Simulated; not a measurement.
# Dielectric response of CaS (001) films, part 4 of 4

Aim: the electronic and static ε of rocksalt CaS (001) from films of several thicknesses in a field.

Plane-wave DFT, PBEsol, built-in PAW.

So far. Step 17 (Response with the atoms relaxed, 10 atoms, units 5): The induced dipole is that of a conductor 13.63 Å thick. Step 18 (Relaxing the film, 16 atoms, units 8): The gap is 2.25 eV, with the valence edge 4.87 eV and the conduction edge 2.63 eV under the upper vacuum level.

## Step 20: Single point on the relaxed film, 16 atoms, units 8

The next thickness, treated alike, so that differences show the interior and the faces cancel.

Input file input.yaml:

```yaml
crystal:
  lattice:
    - [4.02343758, 0.0, 0.0]
    - [0.0, 4.02343758, 0.0]
    - [0.0, 0.0, 37.915]
  atoms:
    - { symbol: Ca, position: [0.5, 0.5, 0.2427979608] }
    - { symbol: S, position: [0.0, 0.0, 0.2402024035] }
    - { symbol: Ca, position: [0.0, 0.0, 0.3144755893] }
    - { symbol: S, position: [0.5, 0.5, 0.3151695306] }
    - { symbol: Ca, position: [0.5, 0.5, 0.3890541065] }
    - { symbol: S, position: [0.0, 0.0, 0.3888452433] }
    - { symbol: Ca, position: [0.0, 0.0, 0.4629365058] }
    - { symbol: S, position: [0.5, 0.5, 0.4630176051] }
    - { symbol: Ca, position: [0.5, 0.5, 0.5370634932] }
    - { symbol: S, position: [0.0, 0.0, 0.5369823953] }
    - { symbol: Ca, position: [0.0, 0.0, 0.6109458922] }
    - { symbol: S, position: [0.5, 0.5, 0.611154757] }
    - { symbol: Ca, position: [0.5, 0.5, 0.6855244106] }
    - { symbol: S, position: [0.0, 0.0, 0.6848304698] }
    - { symbol: Ca, position: [0.0, 0.0, 0.7572020392] }
    - { symbol: S, position: [0.5, 0.5, 0.7597975979] }
kpoints:
  mp_grid: { grid: [8, 8, 1] }
hamiltonian:
  xc: pbesol
scf:
  occupations: { method: fixed }
  convergence: { dr2_threshold: 1.0e-09 }
efield:
  axis: 3
  dipole_correction: true
  ramp_position: 0.97
  ramp_width: 0.06
output:
  eigenvalues: true
  dos: { projected: true, e_range: [-7, 7] }
  write_potential: true
  write_density: true
  volumetric_format: npy
checkpoint:
  write: end8.run
  compress: false
  write_wavefunctions: false
```

On the command line:

```bash
> dft run input.yaml --threads 4 --pin off --max-ram 12288MiB --backend cpu --events-out ev --progress --plain --runs-dir out
```

Numbers of over 12 decimals in the logs are rounded to 6 here.

The log of the run:

```text
[...]
Crystal: 16 atoms, lattice volume = 613.770 Å³
Basis set: ecut = 420 eV, 12023 PW (Γ)
Bands: 80, of which v1, the nominal top of the filled ones, is band 64 counted from 1 (63 counted from 0)
Symmetry: 8 space group operations
k-points: 15 of 64
[...]
k-point 0: bands = [... 60 lower, 1.5499, 1.5499, 1.6019, 1.6019, 3.8479, 3.9696, 4.1692, 4.4554, ... 12 higher]
  k-point 1: bands = [... 60 lower, 1.2832, 1.3975, 1.4034, 1.4326, 4.2677, 4.3784, 4.5592, 4.8172, ... 12 higher]
  k-point 2: bands = [... 60 lower, 1.0159, 1.0811, 1.0902, 1.1205, 5.1862, 5.2534, 5.3545, 5.4725, ... 12 higher]
  k-point 14: bands = [... 60 lower, 0.7314, 0.7314, 1.1255, 1.1256, 3.9667, 3.9667, 4.3930, 4.3930, ... 12 higher]
[key lines of the parts left out:]
SCF converged after 9 iterations
Free energy (F): -21463.377017 eV
Fermi energy:    1.601906 eV
Dipole field:    D = 0.000000 V/Å  (p = 0.000002 e·Å, saw-weighted, corrected)
Work function:   Φ+ = 4.8721 eV   Φ− = 4.8721 eV
```

Wall time 34 s (4 threads of Arm Neoverse V1, shared host); peak memory 1.6 GiB.

Running mean over 2.845 Å of the planar mean; the ramp of the sawtooth is left out. Electron's electrostatic potential energy less the highest filled level against z:

```csv
z (Å),electron's electrostatic potential energy less the highest filled level (eV)
4,4.87
6,4.82
8,-0.331
10,-2.85
12,-2.70
14,-2.74
16,-2.87
18,-2.71
20,-2.70
22,-2.86
24,-2.76
26,-2.71
28,-2.81
30,0.107
32,4.83
34,4.87
```

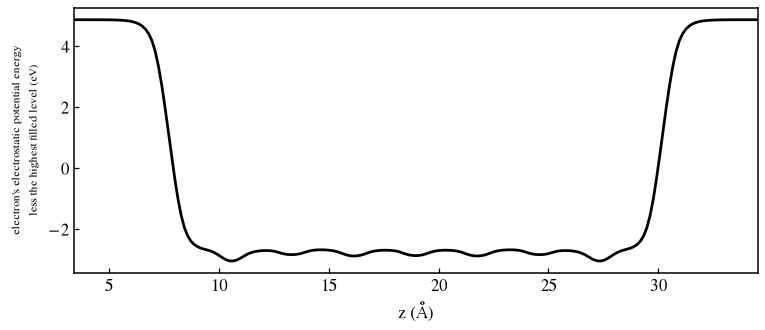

Electron's electrostatic potential energy less the highest filled level against z.

The gap is 2.25 eV, with the valence edge 4.87 eV and the conduction edge 2.63 eV under the upper vacuum level.

## Step 21: Atoms held, 16 atoms, units 8, field 0.1 V/Å

Edit input.yaml of step 20 so:

```diff
@@ -28,3 +28,3 @@
   occupations: { method: fixed }
-  convergence: { dr2_threshold: 1.0e-09 }
+  convergence: { dr2_threshold: 1.0e-10 }
 efield:
@@ -34,5 +34,4 @@
   ramp_width: 0.06
+  amplitude: 0.1
 output:
-  eigenvalues: true
-  dos: { projected: true, e_range: [-7, 7] }
   write_potential: true
@@ -40,5 +39 @@
   volumetric_format: npy
-checkpoint:
-  write: end8.run
-  compress: false
-  write_wavefunctions: false
```

The log of the run:

```text
[...]
Crystal: 16 atoms, lattice volume = 613.770 Å³
Basis set: ecut = 420 eV, 12023 PW (Γ)
Bands: 80, of which v1, the nominal top of the filled ones, is band 64 counted from 1 (63 counted from 0)
Symmetry: 8 space group operations
k-points: 15 of 64
[...]
k-point 0: bands = [... 60 lower, 1.5148, 1.5148, 1.7256, 1.7256, 3.7947, 3.9784, 4.1826, 4.4607, ... 12 higher]
  k-point 1: bands = [... 60 lower, 1.2592, 1.3542, 1.4519, 1.5722, 4.2107, 4.3865, 4.5735, 4.8217, ... 12 higher]
  k-point 2: bands = [... 60 lower, 1.0111, 1.0121, 1.1937, 1.2591, 5.0906, 5.2309, 5.3275, 5.4351, ... 12 higher]
  k-point 14: bands = [... 60 lower, 0.7807, 0.7807, 0.9511, 1.3046, 3.9452, 3.9452, 4.3984, 4.3984, ... 12 higher]
[key lines of the parts left out:]
SCF converged after 13 iterations
Free energy (F): -21463.385373 eV
Fermi energy:    1.725624 eV
Dipole field:    D = 0.049269 V/Å  (p = 0.167114 e·Å, saw-weighted, corrected)
```

Elapsed: 37 s, on 4 threads; peak memory 1.6 GiB; 2.5 min of CPU time.

The dipole is 0.167 e·Å, and the gap on the mesh 2.069 eV.

## Step 22: Single point, 16 atoms, units 8, field -0.1 V/Å

Edit input.yaml of step 21 so:

```diff
@@ -34,3 +34,3 @@
   ramp_width: 0.06
-  amplitude: 0.1
+  amplitude: -0.1
 output:
```

The log of the run:

```text
[...]
Crystal: 16 atoms, lattice volume = 613.770 Å³
Basis set: ecut = 420 eV, 12023 PW (Γ)
Bands: 80, of which v1, the nominal top of the filled ones, is band 64 counted from 1 (63 counted from 0)
Symmetry: 8 space group operations
k-points: 15 of 64
[...]
k-point 0: bands = [... 60 lower, 1.5148, 1.5148, 1.7256, 1.7256, 3.7947, 3.9784, 4.1826, 4.4607, ... 12 higher]
  k-point 1: bands = [... 60 lower, 1.2592, 1.3542, 1.4519, 1.5722, 4.2107, 4.3864, 4.5735, 4.8217, ... 12 higher]
  k-point 2: bands = [... 60 lower, 1.0111, 1.0121, 1.1937, 1.2591, 5.0906, 5.2310, 5.3275, 5.4351, ... 12 higher]
  k-point 14: bands = [... 60 lower, 0.7807, 0.7807, 0.9511, 1.3046, 3.9452, 3.9452, 4.3984, 4.3984, ... 12 higher]
[key lines of the parts left out:]
SCF converged after 13 iterations
Free energy (F): -21463.385372 eV
Fermi energy:    1.725629 eV
Dipole field:    D = -0.049267 V/Å  (p = -0.167109 e·Å, saw-weighted, corrected)
```

Run time: 38 s. Hardware: 4 threads; peak memory 1.6 GiB.

The dipole is -0.167 e·Å, and the gap on the mesh 2.069 eV.

## Step 23: Response with the atoms held, 16 atoms, units 8

This step: plane-wave DFT, PBEsol, built-in PAW; response to a field along the normal, atoms held.

Local field over the applied field, running mean. From the potentials at -0.1 and 0.1 V/Å; running mean over 2.845 Å, taken twice. Table of local field over applied field by z:

```csv
z (Å),local field over applied field
5.0,0.976
7.5,0.590
10.0,0.188
12.5,0.192
15.0,0.192
17.5,0.193
20.0,0.193
22.5,0.192
25.0,0.193
27.5,0.180
30.0,0.487
32.5,0.953
```

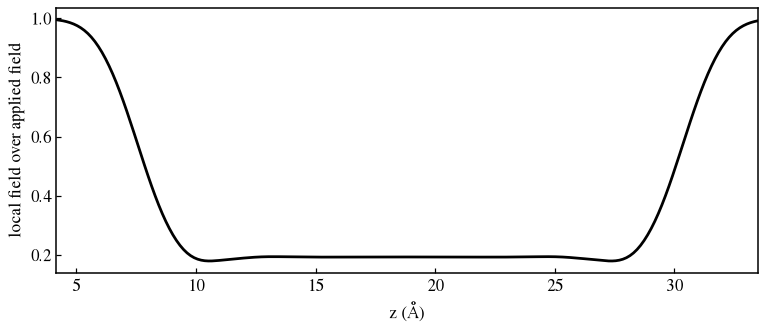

Local field over applied field against z.

The induced dipole is that of a conductor 18.68 Å thick.

## Step 24: Relaxing in the field, 16 atoms, units 8, field 0.05 V/Å

This step: plane-wave DFT, PBEsol, built-in PAW.

The same pair of relaxations in the field for this thickness.

Edit input.yaml of step 22 so:

```diff
@@ -34,3 +34,6 @@
   ramp_width: 0.06
-  amplitude: -0.1
+  amplitude: 0.05
+relax:
+  f_tol: 0.0006
+  max_steps: 70
 output:
```

The log of the run:

```text
[...]
Crystal: 16 atoms, lattice volume = 613.770 Å³
Basis set: ecut = 420 eV, 12023 PW (Γ), exchange–correlation on 54×54×512 points (8 copies of the dense FFT grid, shifted against one another)
Bands: 80, of which v1, the nominal top of the filled ones, is band 64 counted from 1 (63 counted from 0)
Symmetry: 8 space group operations
k-points: 15 of 64
[...]
- { symbol: Ca, position: [0, 0.0, 0.462976] }
    - { symbol: S, position: [0.5, 0.5, 0.462987] }
    - { symbol: Ca, position: [0.5, 0.5, 0.537102] }
    - { symbol: S, position: [0, 0.0, 0.536946] }
    - { symbol: Ca, position: [0, 0.0, 0.610982] }
    - { symbol: S, position: [0.5, 0.5, 0.611112] }
    - { symbol: Ca, position: [0.5, 0.5, 0.685548] }
    - { symbol: S, position: [0, 0.0, 0.684807] }
    - { symbol: Ca, position: [0, 0.0, 0.757242] }
    - { symbol: S, position: [0.5, 0.5, 0.759711] }
[key lines of the parts left out:]
SCF converged after 5 iterations
Free energy (F): -21463.379262 eV
Fermi energy:    1.614850 eV
Dipole field:    D = 0.028085 V/Å  (p = 0.095263 e·Å, saw-weighted, corrected)
```

Run time: 82 s. Hardware: 4 threads; peak memory 1.4 GiB.

The relaxation took 4 steps and lowered the energy by 2.9e-4 eV; the largest force on the free atoms ends at 3.0e-4 eV/Å.

The dipole is 0.0953 e·Å, and the gap on the mesh 2.228 eV.

## Step 25: Field on, atoms free, 16 atoms, units 8, field -0.05 V/Å

The opposite sign, again from the field-free geometry; the difference of the two cancels what relaxes without a field.

Edit input.yaml of step 24 so:

```diff
@@ -34,3 +34,3 @@
   ramp_width: 0.06
-  amplitude: 0.05
+  amplitude: -0.05
 relax:
```

The log of the run:

```text
[...]
Crystal: 16 atoms, lattice volume = 613.770 Å³
Basis set: ecut = 420 eV, 12023 PW (Γ), exchange–correlation on 54×54×512 points (8 copies of the dense FFT grid, shifted against one another)
Bands: 80, of which v1, the nominal top of the filled ones, is band 64 counted from 1 (63 counted from 0)
Symmetry: 8 space group operations
k-points: 15 of 64
[...]
- { symbol: Ca, position: [0, 0.0, 0.462898] }
    - { symbol: S, position: [0.5, 0.5, 0.463055] }
    - { symbol: Ca, position: [0.5, 0.5, 0.537024] }
    - { symbol: S, position: [0, 0.0, 0.537012] }
    - { symbol: Ca, position: [0, 0.0, 0.610894] }
    - { symbol: S, position: [0.5, 0.5, 0.611193] }
    - { symbol: Ca, position: [0.5, 0.5, 0.685488] }
    - { symbol: S, position: [0, 0.0, 0.684846] }
    - { symbol: Ca, position: [0, 0.0, 0.757125] }
    - { symbol: S, position: [0.5, 0.5, 0.759864] }
[key lines of the parts left out:]
SCF converged after 6 iterations
Free energy (F): -21463.379262 eV
Fermi energy:    1.614894 eV
Dipole field:    D = -0.028088 V/Å  (p = -0.095272 e·Å, saw-weighted, corrected)
```

Elapsed: 81 s, on 4 threads; peak memory 1.4 GiB; 5.3 min of CPU time.

The relaxation took 4 steps and lowered the energy by 2.9e-4 eV; the largest force on the free atoms ends at 3.7e-4 eV/Å.

The dipole is -0.0953 e·Å, and the gap on the mesh 2.228 eV.

## Step 26: Response with the atoms relaxed, 16 atoms, units 8

This step: plane-wave DFT, PBEsol, built-in PAW; response to a field along the normal, atoms relaxed.

Local field over the applied field, running mean. From the potentials at -0.05 and 0.05 V/Å; running mean over 2.845 Å, taken twice. Table of local field over applied field by z:

```csv
z (Å),local field over applied field
5.0,0.975
7.5,0.515
10.0,0.0422
12.5,0.102
15.0,0.0855
17.5,0.0890
20.0,0.0910
22.5,0.0826
25.0,0.109
27.5,0.0461
30.0,0.390
32.5,0.945
```

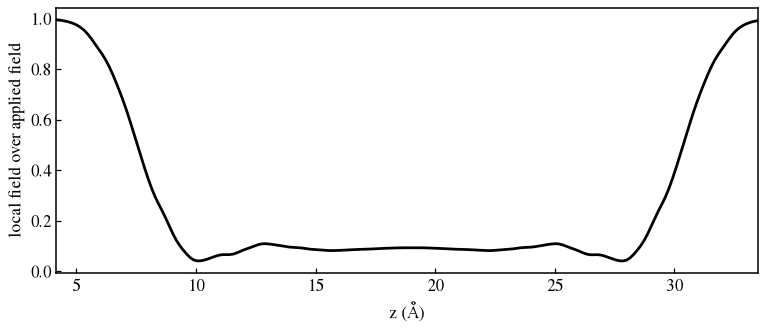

Local field over applied field against z.

The induced dipole is that of a conductor 21.30 Å thick.

## Step 27: Electronic ε from the series

This step: plane-wave DFT, PBEsol, built-in PAW; permittivity from the thickness series, atoms held.

Each added layer adds t(1 − 1/ε) to the dipole term, so the slope against thickness gives ε without a choice of where the film ends.

Numbers from this step:

```
slope                : 0.8065
intercept of the fit : 2.789 Å
ε of the interior    : 5.168
```

Equivalent conductor thickness against distance between the outer atoms:

```csv
distance between the outer atoms (Å),equivalent conductor thickness (Å)
5.66,7.35
11.28,11.9
19.70,18.7
```

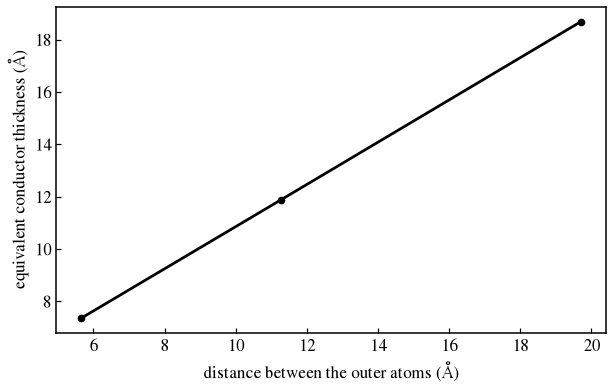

Equivalent conductor thickness against distance between the outer atoms.

By hand, from the thinnest and the thickest film: slope = (18.680 − 7.353) / (19.700 − 5.656) = 0.807, so ε = 1/(1 − 0.807) = 5.17.

## Step 28: Static ε from the series

This step: plane-wave DFT, PBEsol, built-in PAW; permittivity from the thickness series, atoms relaxed.

The same fit for the relaxed films. The nearer its slope lies to 1, the more ε hangs on small errors.

Numbers from this step:

| Property | Result |
| --- | --- |
| slope | 0.9068 |
| intercept of the fit | 3.426 Å |
| ε of the interior | 10.73 |

Equivalent conductor thickness against distance between the outer atoms:

```csv
distance between the outer atoms (Å),equivalent conductor thickness (Å)
5.66,8.57
11.28,13.6
19.70,21.3
```

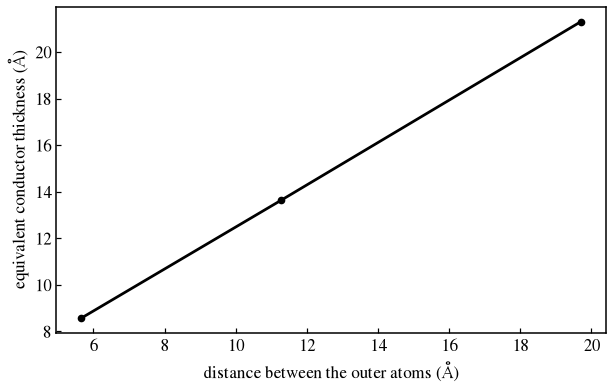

Equivalent conductor thickness, plotted against distance between the outer atoms.

By hand, from the thinnest and the thickest film: slope = (21.298 − 8.567) / (19.700 − 5.656) = 0.907, so ε = 1/(1 − 0.907) = 10.7. One nm of such a film has the capacitance of 3.9/10.7 = 0.36 nm of SiO₂ (its equivalent oxide thickness).

## Step 29: A changed input: crystal.symmetry = {"detect": false}

This step: plane-wave DFT, PBEsol, built-in PAW.

System of this step: CaS (001), 3 units. The cell holds 6 atoms: 3 Ca and 3 S. Cell: a = 4.023 Å, b = 4.023 Å, c = 23.690 Å, α = 90.0°, β = 90.0°, γ = 90.0°. It derives from CaS (rocksalt CaS). Vacuum lies along c.

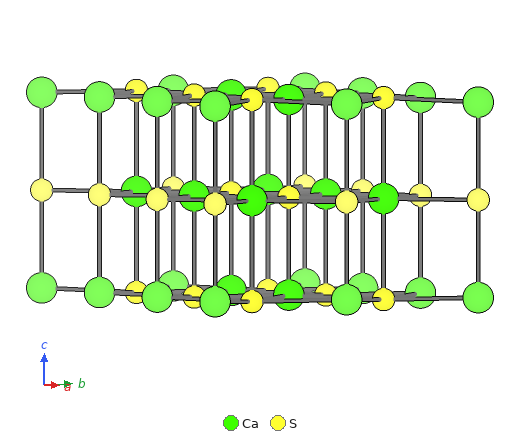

The cell of this step (calcium green, sulfur yellow). 2×1×1 cells are drawn. Some periodic images of atoms are drawn too.

A run with a changed input: it repeats the earlier run at 0.1 V/Å, 3 units with crystal.symmetry to detect: false.

input.yaml, the sections that differ from step 25:

```yaml
crystal:
  lattice:
    - [4.02343758, 0.0, 0.0]
    - [0.0, 4.02343758, 0.0]
    - [0.0, 0.0, 23.69]
  atoms:
    - { symbol: Ca, position: [0.5, 0.5, 0.3843851064] }
    - { symbol: S, position: [0.0, 0.0, 0.3806345789] }
    - { symbol: Ca, position: [0.0, 0.0, 0.4999999993] }
    - { symbol: S, position: [0.5, 0.5, 0.4999999989] }
    - { symbol: Ca, position: [0.5, 0.5, 0.6156148938] }
    - { symbol: S, position: [0.0, 0.0, 0.6193654227] }
  symmetry: { detect: false }
efield:
  axis: 3
  dipole_correction: true
  ramp_position: 0.97
  ramp_width: 0.06
  amplitude: 0.1
# kpoints, hamiltonian, scf, output: as in step 25
# relax: removed
```

The log of the run:

```text
[...]
Crystal: 6 atoms, lattice volume = 383.495 Å³
Basis set: ecut = 420 eV, 7495 PW (Γ)
Bands: 30, of which v1, the nominal top of the filled ones, is band 24 counted from 1 (23 counted from 0)
Symmetry: 1 space group operations
k-points: 34 of 64 (time reversal used)
[...]
SCF iter   1: F=—  HF=-8049.635157 eV  |F-HF|=—  |Δ(HF+E_count)|=         —  Δρ=2.13e-2  dr2=5.16e0  ethr=3.10e-3  p=0.079 e·Å  D=3.74e-2 V/Å  ΔV_dip=-0.89 eV  dr2_dipole=9.64e-4  V_vac-E_F(+/−)=9.72/8.44 eV  ⟨swp⟩=7.7  Hψ=4848  notcnv=0  defer=135
[...]
SCF iter  13: F=-8048.127100 eV  HF=-8048.127100 eV  |F-HF|=3.55e-11  |Δ(HF+E_count)|=  2.05e-10  Δρ=6.30e-8  dr2=1.00e-11  ethr=1.00e-12  p=0.066 e·Å  D=3.10e-2 V/Å  ΔV_dip=-0.74 eV  dr2_dipole=3.47e-15  V_vac-E_F(+/−)=5.53/4.10 eV  ⟨swp⟩=22.2  Hψ=6099  notcnv=0
SCF 1 converged in 13 iterations: F = -8048.127100 eV  dr2 = 1.00e-11
[...]
SCF converged after 13 iterations
[...]
Free energy (F): -8048.127100 eV
[...]
Internal energy: -8048.127100 eV  (E = F + TS)
E sigma→0 (E₀):  -8048.127100 eV
Fermi energy:    -0.957147 eV
Dipole field:    D = 0.031040 V/Å  (p = 0.065784 e·Å, saw-weighted, corrected)
Work function:   not extracted (applied field tilts the vacuum); planar V_es + V_field profile in the machine report
[...]
--- Band table (eV; the first three rows and the last of 34) ---
  k-point 0: bands = [... 20 lower, -1.1882, -1.1882, -0.9571, -0.9571, 1.4309, 2.0792, 2.3868, 2.8676, ... 2 higher]
  k-point 1: bands = [... 20 lower, -1.4243, -1.3576, -1.3095, -1.1101, 1.8357, 2.4136, 2.5682, 3.0203, ... 2 higher]
  k-point 2: bands = [... 20 lower, -1.8515, -1.5732, -1.5237, -1.4275, 2.6675, 2.8437, 3.0300, 3.3416, ... 2 higher]
  k-point 33: bands = [... 20 lower, -1.9827, -1.9827, -1.7337, -1.2673, 1.8142, 1.8142, 3.4664, 3.4664, ... 2 higher]
```

It took 15 s on 4 threads; peak memory 0.8 GiB.

This step gave:

```yaml
gap_on_the_k_mesh: 2.388 eV
dipole_along_the_normal: 0.06578 e·Å
```

```csv
quantity,this run,earlier run,difference
dipole along the normal (e·Å),0.06578,0.06578,-6.4e-9
gap on the k-mesh (eV),2.388,2.388,-2.7e-8
```

Nothing in the table moves by 0.01 in its unit (for the dipole 0.5 % and 5e-5 e·Å).

## Step 30: A changed input

Another changed input: it repeats the earlier run at 0.1 V/Å, 3 units with scf.occupations.method from fixed to fermi_dirac and scf.occupations.width to 0.01.

Edit input.yaml of step 29 so:

```diff
@@ -12,3 +12,2 @@
     - { symbol: S, position: [0.0, 0.0, 0.6193654227] }
-  symmetry: { detect: false }
 kpoints:
@@ -18,3 +17,3 @@
 scf:
-  occupations: { method: fixed }
+  occupations: { method: fermi_dirac, width: 0.01 }
   convergence: { dr2_threshold: 1.0e-10 }
```

The log of the run:

```text
[...]
Crystal: 6 atoms, lattice volume = 383.495 Å³
Basis set: ecut = 420 eV, 7495 PW (Γ)
Bands: 30, of which v1, the nominal top of the filled ones, is band 24 counted from 1 (23 counted from 0)
Symmetry: 8 space group operations
k-points: 15 of 64
[...]
SCF iter   1: F=—  HF=-8049.635682 eV  |F-HF|=—  |Δ(HF+E_count)|=         —  Δρ=2.13e-2  dr2=5.14e0  ethr=3.10e-3  p=0.079 e·Å  D=3.74e-2 V/Å  ΔV_dip=-0.89 eV  dr2_dipole=9.53e-4  V_vac-E_F(+/−)=8.22/6.94 eV  ⟨swp⟩=18.4  Hψ=3717  notcnv=0
[...]
SCF iter  11: F=-8048.127100 eV  HF=-8048.127100 eV  |F-HF|=1.50e-10  |Δ(HF+E_count)|=   4.64e-9  Δρ=1.63e-7  dr2=9.93e-11  ethr=1.00e-12  p=0.066 e·Å  D=3.10e-2 V/Å  ΔV_dip=-0.74 eV  dr2_dipole=6.54e-14  V_vac-E_F(+/−)=4.33/2.90 eV  ⟨swp⟩=20.1  Hψ=2734  notcnv=0
SCF 1 converged in 11 iterations: F = -8048.127100 eV  dr2 = 9.93e-11
[...]
SCF converged after 11 iterations
Free energy (F): -8048.127100 eV
[...]
Internal energy: -8048.127100 eV  (E = F + TS)
E sigma→0 (E₀):  -8048.127100 eV
Fermi energy:    0.240338 eV
Dipole field:    D = 0.031040 V/Å  (p = 0.065784 e·Å, saw-weighted, corrected)
Work function:   not extracted (applied field tilts the vacuum); planar V_es + V_field profile in the machine report
[...]
--- Band table (eV; the first three rows and the last of 15) ---
  k-point 0: bands = [... 20 lower, -1.1882, -1.1882, -0.9571, -0.9571, 1.4309, 2.0792, 2.3868, 2.8676, ... 2 higher]
  k-point 1: bands = [... 20 lower, -1.4243, -1.3576, -1.3095, -1.1101, 1.8357, 2.4136, 2.5682, 3.0203, ... 2 higher]
  k-point 2: bands = [... 20 lower, -1.8515, -1.5732, -1.5237, -1.4275, 2.6675, 2.8437, 3.0300, 3.3416, ... 2 higher]
  k-point 14: bands = [... 20 lower, -1.9827, -1.9827, -1.7337, -1.2673, 1.8142, 1.8142, 3.4664, 3.4664, ... 2 higher]
```

Wall time 7 s (4 threads); peak memory 0.66 GiB; 27 s of CPU time.

```csv
quantity,this run,earlier run,difference
dipole along the normal (e·Å),0.06578,0.06578,-1.5e-7
gap on the k-mesh (eV),2.388,2.388,1.5e-6
```

Nothing in the table moves by 0.01 in its unit (for the dipole 0.5 % and 5e-5 e·Å). The run took 11 SCF cycles against 13.

## Step 31: Summary of results

```yaml
electronic_eps_from_the_thickness_series: 5.17
static_eps_from_the_thickness_series: 10.7
local_electronic_eps_middle_of_8_units: 5.19
```

The films give an electronic ε of 5.17 and a static ε of 10.7. The slope of the series and the field inside the thickest film give 5.17 and 5.19, in agreement. Ions raise ε from 5.17 to 10.7. The in-plane lattice constants are held at typed bulk values. Semilocal functionals tend to overestimate the electronic ε a little.

[Logs are printed without paths, hosts, clocks, repeated set-up lines and the standing remarks that a program may print on its own settings, such as how far it seeks lower states.]

[Hosts, paths, dates, database ids (printed as entryN), source tags and the programs' standing remarks are cut or masked in the printed files.]

[Maps of the electrostatic potential energy from the program leave out the sawtooth potential of an applied field or a dipole correction, so their vacuum need not be flat; planar profiles and work functions include it.]
